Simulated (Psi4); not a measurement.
# Single-point calculation of C₄H₇N

C₄H₇N, computed with MP2/aug-cc-pVDZ, RHF (Psi4 1.11).

The geometry comes from this level: GFN2-xTB.

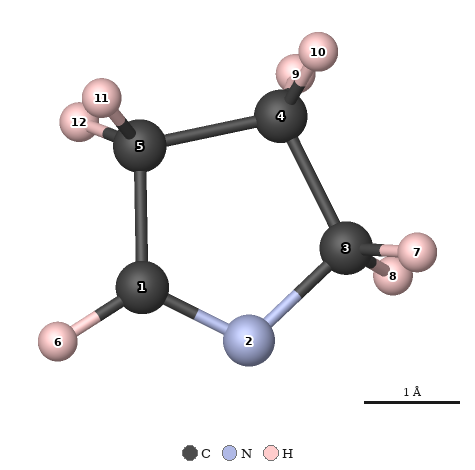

**Figure 1.** The input geometry (ball-and-stick view, seen at a tilt; atoms are numbered from 1 in the order of the input). Bond lengths as drawn: C–C 1.50 to 1.55 Å, C–H 1.08 to 1.09 Å and C–N 1.26 to 1.44 Å.

Input file (c4h7n.dat)
```
memory 1600 mb

molecule molecule1 {
  0 1
  C     -0.792820    -0.123570     1.144000
  N     -0.138940    -1.183000     0.975820
  C      0.686260    -1.079380    -0.201910
  C      0.450740     0.327880    -0.812020
  C     -0.582130     0.966110     0.129440
  H     -1.468410    -0.014220     1.977810
  H      1.725330    -1.241120     0.093700
  H      0.408330    -1.885830    -0.884620
  H      0.071980     0.251740    -1.829620
  H      1.376760     0.899420    -0.834700
  H     -0.215640     1.873150     0.612310
  H     -1.521440     1.208820    -0.370220
  units angstrom
  symmetry c1
}

set globals {
  basis           aug-cc-pVDZ
  scf_type        df
  num_frozen_docc 5
  guess           sap
}

e, wfn = energy('mp2', return_wfn=True)
print_variables()
```

Machine: 1 thread of Intel Xeon @ 2.60GHz (Ice Lake), 24 GiB of memory available, shared host.

Launched with:
```bash
psi4 -n 1 c4h7n.dat c4h7n.out
```

What the program printed
```
Psi4 1.11 release

   => Loading Basis Set <=

    Name: AUG-CC-PVDZ
    Role: ORBITAL
    Keyword: BASIS

         ---------------------------------------------------------
                                   SCF
                              RHF Reference
                        1 Threads,   1525 MiB Core
         ---------------------------------------------------------

  ==> Geometry <==

    Molecular point group: c1
    Full point group: C1

    Geometry (in Angstrom), charge = 0, multiplicity = 1:

       Center              X                  Y                   Z               Mass
    ------------   -----------------  -----------------  -----------------  -----------------
         C           -0.728799359065     0.084554812535     0.919064047420    12.000000000000
         N           -0.074919359065    -0.974875187465     0.750884047420    14.003074004430
         C            0.750280640935    -0.871255187465    -0.426845952580    12.000000000000
         C            0.514760640935     0.536004812535    -1.036955952580    12.000000000000
         C           -0.518109359065     1.174234812535    -0.095495952580    12.000000000000
         H           -1.404389359065     0.193904812535     1.752874047420     1.007825032230
         H            1.789350640935    -1.032995187465    -0.131235952580     1.007825032230
         H            0.472350640935    -1.677705187465    -1.109555952580     1.007825032230
         H            0.136000640935     0.459864812535    -2.054555952580     1.007825032230
         H            1.440780640935     1.107544812535    -1.059635952580     1.007825032230
         H           -0.151619359065     2.081274812535     0.387374047420     1.007825032230
         H           -1.457419359065     1.416944812535    -0.595155952580     1.007825032230

  Running in c1 symmetry.

  Rotational constants: A =      0.26172  B =      0.25019  C =      0.13774 [cm^-1]
  Rotational constants: A =   7846.21665  B =   7500.55115  C =   4129.44053 [MHz]
  Nuclear repulsion =  174.180491434914615

  Charge       = 0
  Multiplicity = 1
  Electrons    = 38
  Nalpha       = 19
  Nbeta        = 19

  ==> Algorithm <==

  SCF Algorithm Type is DF.
  DIIS enabled.
  MOM disabled.
  Fractional occupation disabled.
  Guess Type is SAP.
  Energy threshold   = 1.00e-08
  Density threshold  = 1.00e-08
  Integral threshold = 1.00e-12

  ==> Primary Basis <==

  Basis Set: AUG-CC-PVDZ
    Blend: AUG-CC-PVDZ
    Number of shells: 80
    Number of basis functions: 178
    Number of Cartesian functions: 188
    Spherical Harmonics?: true
    Max angular momentum: 2

   => Loading Basis Set <=

    Name: (AUG-CC-PVDZ AUX)
    Role: JKFIT
    Keyword: DF_BASIS_SCF

  ==> Integral Setup <==

  DFHelper Memory: AOs need 0.163 GiB; user supplied 1.118 GiB.
  SCF_SUBTYPE=INCORE selected. In-core MEM_DF algorithm will be used.
  Using in-core AOs.

  ==> MemDFJK: Density-Fitted J/K Matrices <==

    J tasked:                   Yes
    K tasked:                   Yes
    wK tasked:                   No
    Memory [MiB]:              1144
    Algorithm:                 Core
    Schwarz Cutoff:           1E-12
    Mask sparsity (%):       0.0000
    Fitting Condition:        1E-10

   => Auxiliary Basis Set <=

  Basis Set: (AUG-CC-PVDZ AUX)
    Blend: AUG-CC-PVDZ-JKFIT
    Number of shells: 224
    Number of basis functions: 654
    Number of Cartesian functions: 750
    Spherical Harmonics?: true
    Max angular momentum: 3

  Minimum eigenvalue in the overlap matrix is 1.6367048338E-05.
  Reciprocal condition number of the overlap matrix is 1.1040307371E-06.
    Using symmetric orthogonalization.

  ==> Pre-Iterations <==

  ==> SAP guess <==

   => Molecular Quadrature <=

    Radial Scheme          =       TREUTLER
    Pruning Scheme         =           NONE
    Nuclear Scheme         =       TREUTLER

    Blocking Scheme        =         OCTREE
    BS radius alpha        =              1
    Pruning alpha          =              1
    Radial Points          =             75
    Spherical Points       =            302
    Total Points           =         256661
    Total Blocks           =           1955
    Max Points             =            256
    Max Functions          =            178
    Weights Tolerance      =       1.00E-15

   -------------------------------------------------------
    Irrep   Nso     Nmo     Nalpha   Nbeta   Ndocc  Nsocc
   -------------------------------------------------------
     A        178     178      19      19      19       0
   -------------------------------------------------------
    Total     178     178      19      19      19       0
   -------------------------------------------------------

  ==> Iterations <==

                           Total Energy        Delta E     RMS |[F,P]|

   @DF-RHF iter   1:  -207.21488225072082   -2.07215e+02   1.25412e-02 DIIS/ADIIS
   @DF-RHF iter   2:  -202.41024425526862    4.80464e+00   1.51543e-02 DIIS/ADIIS
   @DF-RHF iter   3:  -209.79898403502435   -7.38874e+00   3.24299e-03 DIIS/ADIIS
   @DF-RHF iter   4:  -209.99264374123200   -1.93660e-01   7.36102e-04 DIIS/ADIIS
   @DF-RHF iter   5:  -210.00266568014609   -1.00219e-02   2.48593e-04 DIIS/ADIIS
   @DF-RHF iter   6:  -210.00405023980124   -1.38456e-03   5.82254e-05 DIIS
   @DF-RHF iter   7:  -210.00411614819475   -6.59084e-05   1.88217e-05 DIIS
   @DF-RHF iter   8:  -210.00412669077150   -1.05426e-05   3.97240e-06 DIIS
   @DF-RHF iter   9:  -210.00412742068426   -7.29913e-07   1.26416e-06 DIIS
   @DF-RHF iter  10:  -210.00412750492447   -8.42402e-08   4.33408e-07 DIIS
   @DF-RHF iter  11:  -210.00412751521560   -1.02911e-08   1.07883e-07 DIIS
   @DF-RHF iter  12:  -210.00412751574879   -5.33191e-10   3.11620e-08 DIIS
   @DF-RHF iter  13:  -210.00412751577940   -3.06102e-11   8.16005e-09 DIIS
  Energy and wave function converged.

  ==> Post-Iterations <==

    Orbital Energies [Eh]
    ---------------------

    Doubly Occupied:

       1A    -15.555531     2A    -11.270864     3A    -11.249637
       4A    -11.237761     5A    -11.230103     6A     -1.257109
       7A     -1.034225     8A     -0.981013     9A     -0.815638
      10A     -0.749705    11A     -0.666623    12A     -0.656137
      13A     -0.571368    14A     -0.567441    15A     -0.510088
      16A     -0.504759    17A     -0.489428    18A     -0.405446
      19A     -0.394276

    Virtual:

      20A      0.034911    21A      0.045983    22A      0.048809
      23A      0.052438    24A      0.065622    25A      0.067580
      26A      0.077197    27A      0.102770    28A      0.115937
      29A      0.126339    30A      0.133092    31A      0.144330
      32A      0.150227    33A      0.155006    34A      0.167117
      35A      0.168889    36A      0.173669    37A      0.179408
      38A      0.182989    39A      0.196489    40A      0.203325
      41A      0.212876    42A      0.213558    43A      0.251988
      44A      0.264163    45A      0.265060    46A      0.273614
      47A      0.313884    48A      0.327013    49A      0.338850
      50A      0.355475    51A      0.362974    52A      0.375842
      53A      0.393413    54A      0.402618    55A      0.407648
      56A      0.413482    57A      0.428863    58A      0.443125
      59A      0.450306    60A      0.450410    61A      0.474099
      62A      0.482616    63A      0.485294    64A      0.489135
      65A      0.511678    66A      0.517918    67A      0.541167
      68A      0.544324    69A      0.550154    70A      0.555589
      71A      0.584516    72A      0.601867    73A      0.610026
      74A      0.627186    75A      0.646544    76A      0.650112
      77A      0.658649    78A      0.675409    79A      0.679367
      80A      0.692307    81A      0.704463    82A      0.712970
      83A      0.735578    84A      0.739575    85A      0.740725
      86A      0.759449    87A      0.770755    88A      0.795255
      89A      0.797592    90A      0.806328    91A      0.823679
      92A      0.824820    93A      0.840494    94A      0.852820
      95A      0.883287    96A      0.896146    97A      0.915060
      98A      0.922146    99A      0.947472   100A      0.992255
     101A      1.015244   102A      1.040172   103A      1.051873
     104A      1.083359   105A      1.114817   106A      1.127384
     107A      1.128821   108A      1.169158   109A      1.188052
     110A      1.199043   111A      1.216784   112A      1.306076
     113A      1.323342   114A      1.344288   115A      1.353062
     116A      1.415851   117A      1.432606   118A      1.456816
     119A      1.503910   120A      1.582447   121A      1.613703
     122A      1.661324   123A      1.706857   124A      1.716255
     125A      1.739473   126A      1.755732   127A      1.779609
     128A      1.792132   129A      1.819516   130A      1.854922
     131A      1.869300   132A      1.904794   133A      1.930456
     134A      1.942577   135A      1.954470   136A      1.988036
     137A      2.017629   138A      2.064531   139A      2.118971
     140A      2.138390   141A      2.145697   142A      2.165694
     143A      2.182855   144A      2.232882   145A      2.239635
     146A      2.278825   147A      2.304508   148A      2.350131
     149A      2.380743   150A      2.381758   151A      2.428322
     152A      2.469925   153A      2.478193   154A      2.503148
     155A      2.524803   156A      2.550460   157A      2.571242
     158A      2.611371   159A      2.636801   160A      2.699202
     161A      2.732208   162A      2.768816   163A      2.796516
     164A      2.853710   165A      2.890236   166A      2.908445
     167A      2.947424   168A      2.970945   169A      3.022984
     170A      3.075694   171A      3.101940   172A      3.112529
     173A      3.123626   174A      3.321777   175A      3.351953
     176A      3.456376   177A      3.538863   178A      4.158594

    Final Occupation by Irrep:
              A
    DOCC [    19 ]
    NA   [    19 ]
    NB   [    19 ]

  @DF-RHF Final Energy:  -210.00412751577940

   => Energetics <=

    Nuclear Repulsion Energy =            174.1804914349146145
    One-Electron Energy =                -628.0749361782277447
    Two-Electron Energy =                 243.8903172275336999
    Total Energy =                       -210.0041275157794018

Computation Completed

Properties will be evaluated at   0.000000,   0.000000,   0.000000 [a0]

Properties computed using the SCF density matrix

 Multipole Moments:

 ------------------------------------------------------------------------------------
     Multipole            Electronic (a.u.)      Nuclear  (a.u.)        Total (a.u.)
 ------------------------------------------------------------------------------------

 L = 1.  Multiply by 2.5417464519 to convert [e a0] to [Debye]
 Dipole X            :         -0.8424496            0.7736810           -0.0687686
 Dipole Y            :         -1.5935766            2.3922853            0.7987088
 Dipole Z            :          2.1932046           -2.6363686           -0.4431640
 Magnitude           :                                                    0.9160017

 ------------------------------------------------------------------------------------

	total time  =          5 seconds =       0.08 minutes

  //>>>>>>>>>>>>>>>>>>>>>>>>>>>>>>>>>>>//
  //               DFMP2               //
  //<<<<<<<<<<<<<<<<<<<<<<<<<<<<<<<<<<<//

   => Loading Basis Set <=

    Name: (AUG-CC-PVDZ AUX)
    Role: RIFIT
    Keyword: DF_BASIS_MP2

	 --------------------------------------------------------
	                          DF-MP2
	      2nd-Order Density-Fitted Moller-Plesset Theory
	              RMP2 Wavefunction,   1 Threads

	 --------------------------------------------------------

   => Auxiliary Basis Set <=

  Basis Set: (AUG-CC-PVDZ AUX)
    Blend: AUG-CC-PVDZ-RI
    Number of shells: 173
    Number of basis functions: 521
    Number of Cartesian functions: 605
    Spherical Harmonics?: true
    Max angular momentum: 3

	 --------------------------------------------------------
	                 NBF =   178, NAUX =   521
	 --------------------------------------------------------
	   CLASS    FOCC     OCC    AOCC    AVIR     VIR    FVIR
	   PAIRS       5      19      14     159     159       0
	 --------------------------------------------------------

	-----------------------------------------------------------
	 ==================> DF-MP2 Energies <====================
	-----------------------------------------------------------
	 Reference Energy          =    -210.0041275157794018 [Eh]
	 Singles Energy            =      -0.0000000000000000 [Eh]
	 Same-Spin Energy          =      -0.1809809865266629 [Eh]
	 Opposite-Spin Energy      =      -0.5530459122419173 [Eh]
	 Correlation Energy        =      -0.7340268987685802 [Eh]
	 Total Energy              =    -210.7381544145479779 [Eh]
	-----------------------------------------------------------
	 ================> DF-SCS-MP2 Energies <==================
	-----------------------------------------------------------
	 SCS Same-Spin Scale       =       0.3333333333333333 [-]
	 SCS Opposite-Spin Scale   =       1.2000000000000000 [-]
	 SCS Same-Spin Energy      =      -0.0603269955088876 [Eh]
	 SCS Opposite-Spin Energy  =      -0.6636550946903008 [Eh]
	 SCS Correlation Energy    =      -0.7239820901991885 [Eh]
	 SCS Total Energy          =    -210.7281096059786023 [Eh]
	-----------------------------------------------------------

	total time  =          1 seconds =       0.02 minutes

  Variable Map:
  ----------------------------------------------------------------------------
  "CURRENT CORRELATION ENERGY"           =>      -0.734026898769
  "CURRENT ENERGY"                       =>    -210.738154414548
  "CURRENT REFERENCE ENERGY"             =>    -210.004127515779
  "CUSTOM SCS-MP2 CORRELATION ENERGY"    =>      -0.723982090199
  "CUSTOM SCS-MP2 TOTAL ENERGY"          =>    -210.728109605979
  "DD SOLVATION ENERGY"                  =>       0.000000000000
  "HF KINETIC ENERGY"                    =>     209.911462341822
  "HF POTENTIAL ENERGY"                  =>    -419.915589857602
  "HF TOTAL ENERGY"                      =>    -210.004127515779
  "HF VIRIAL RATIO"                      =>       2.000441448851
  "MP2 CORRELATION ENERGY"               =>      -0.734026898769
  "MP2 DOUBLES ENERGY"                   =>      -0.734026898769
  "MP2 OPPOSITE-SPIN CORRELATION ENERGY" =>      -0.553045912242
  "MP2 SAME-SPIN CORRELATION ENERGY"     =>      -0.180980986527
  "MP2 SINGLES ENERGY"                   =>      -0.000000000000
  "MP2 TOTAL ENERGY"                     =>    -210.738154414548
  "NUCLEAR REPULSION ENERGY"             =>     174.180491434915
  "ONE-ELECTRON ENERGY"                  =>    -628.074936178228
  "PCM POLARIZATION ENERGY"              =>       0.000000000000
  "PE ENERGY"                            =>       0.000000000000
  "SCF ITERATION ENERGY"                 =>    -210.004127515779
  "SCF ITERATIONS"                       =>      13.000000000000
  "SCF TOTAL ENERGY"                     =>    -210.004127515779
  "SCS-MP2 CORRELATION ENERGY"           =>      -0.723982090199
  "SCS-MP2 TOTAL ENERGY"                 =>    -210.728109605979
  "TWO-ELECTRON ENERGY"                  =>     243.890317227534
  "XC GRID RADIAL POINTS"                =>      75.000000000000
  "XC GRID SPHERICAL POINTS"             =>     302.000000000000
  "XC GRID TOTAL POINTS"                 =>  256661.000000000000

  Array Variable Map:
  ----------------------------------------------------------------------------
  "CURRENT DIPOLE"                       =>      -0.068768620532 ... -0.443164045418 1 by 3
  "SCF DIPOLE"                           =>      -0.068768620532 ... -0.443164045418 1 by 3
  "SCF TOTAL ENERGIES"                   =>    -207.214882250721 ... -210.004127515779 1 by 13

    Psi4 run time: 0:00:05.56
```

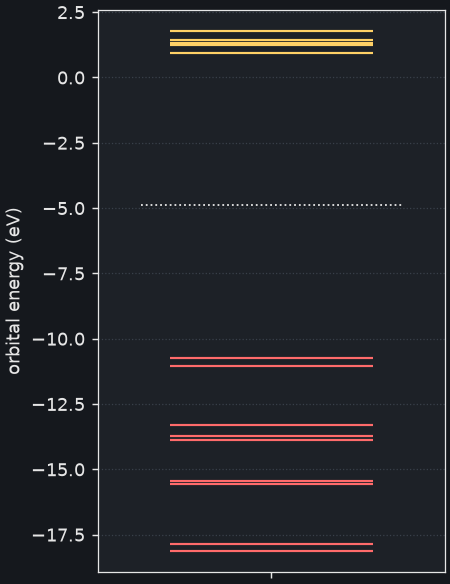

**Figure 2.** Orbital energies near the frontier (SCF reference); the dotted line parts filled from empty levels, and levels within 0.02 eV of each other stand side by side. Highest filled −10.73 eV, lowest empty 0.95 eV, 11.68 eV apart.

Key numbers

| quantity | value |
| --- | --- |
| outcome | converged |
| total energy | −210.738154 hartree |
| SCF energy | −210.004128 hartree |
| MP2 energy | −210.738154 hartree |
| correlation energy | −0.734027 hartree |
| basis functions | 178 |
| HOMO of the SCF reference | −10.73 eV |
| LUMO of the SCF reference | 0.95 eV |
| wall time | 6.9 s |
| peak memory | 0.4 GiB |
